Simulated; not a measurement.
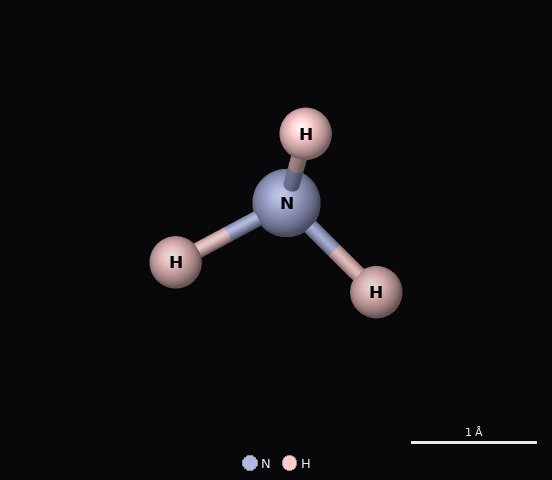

Every bond is drawn as one stick, whatever its order.

Give the formula.

NH3, 4 atoms: 1 nitrogen and 3 hydrogen.

How many sets of symmetry-equivalent atoms are there?

2: 1 N, 3 H.

Count the bonded pairs by element.

3 N–H. Sticks follow a distance rule.

What is the point group of this geometry?

C3v.

The parts below concern this one geometry. Atoms keep their numbers from picture to picture. The computed structure is the end point of a PBE0-D4/def2-TZVP optimisation.

Electronic properties

Level of theory: RKS PBE0-D4/def2-TZVP.

What does the calculation give?

- dipole moment: 1.69 D
- harmonic zero-point energy: 90.5 kJ/mol

Thermal motion

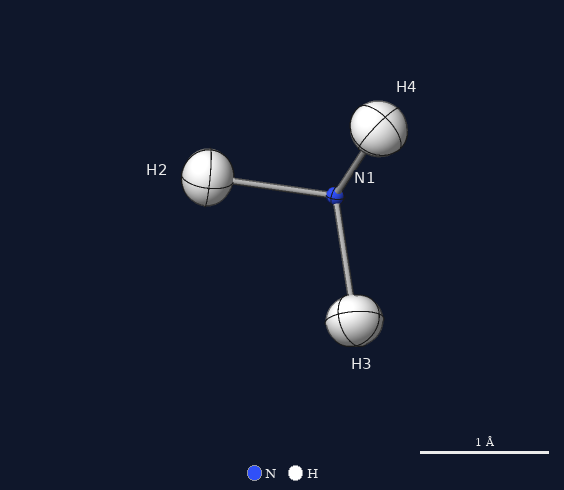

Displacement ellipsoids at the 50 % level, enlarged 2 times, from the internal vibrations of the free molecule (harmonic, no overall translation or rotation; no half-axis is drawn under 0.075 Å). Vibrations computed with RKS PBE0-D4/def2-TZVP. Temperature: 400 K.

Which atom moves most?

H2, H3, H4, with U_eq = 0.0052 Å².

List U_eq and the three principal root-mean-square amplitudes for each kind of atom.

```tsv
atom	U_eq (Å²)	rms amplitudes (Å)
N1	0.00011	0.008, 0.008, 0.014
H2, H3, H4	0.0052	0.066, 0.074, 0.075
```

Charges

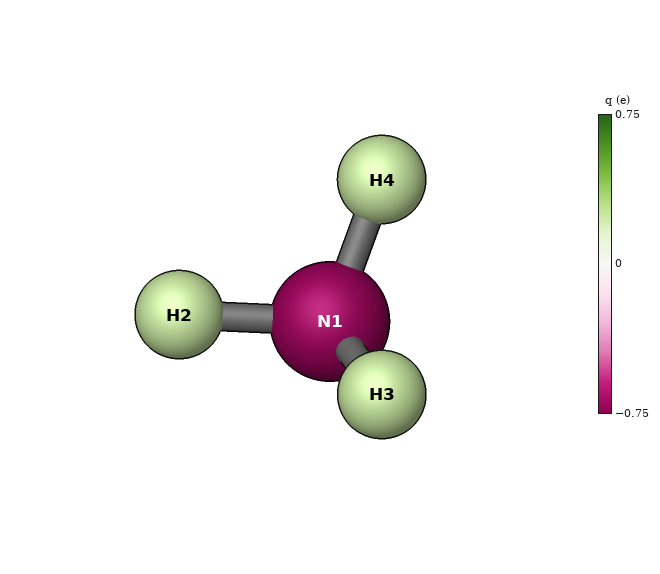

Atoms are coloured by their Mulliken charges. Properties computed with RKS PBE0-D4/def2-TZVP.

Give the Mulliken charges atom by atom.

```tsv
atom	value (e)
N1	−0.70
H2	0.23
H3	0.23
H4	0.23
```

Mulliken values depend strongly on the basis set and can even reverse the polarity of a bond.

Wall time of the runs with 4 atoms in the input: PBE0-D4/def2-TZVP relaxation, 0.9 s; PBE0-D4/def2-TZVP vibrational analysis, 1.5 s. They ran on 4 threads of Arm Neoverse V1. Launch command: `dft run in.yaml --threads 4 --pin off --events-out ev --progress --plain --max-ram 9574MiB`. The times give a sense of scale, and aren't a controlled comparison. The hosts were shared, and the program was a development build.
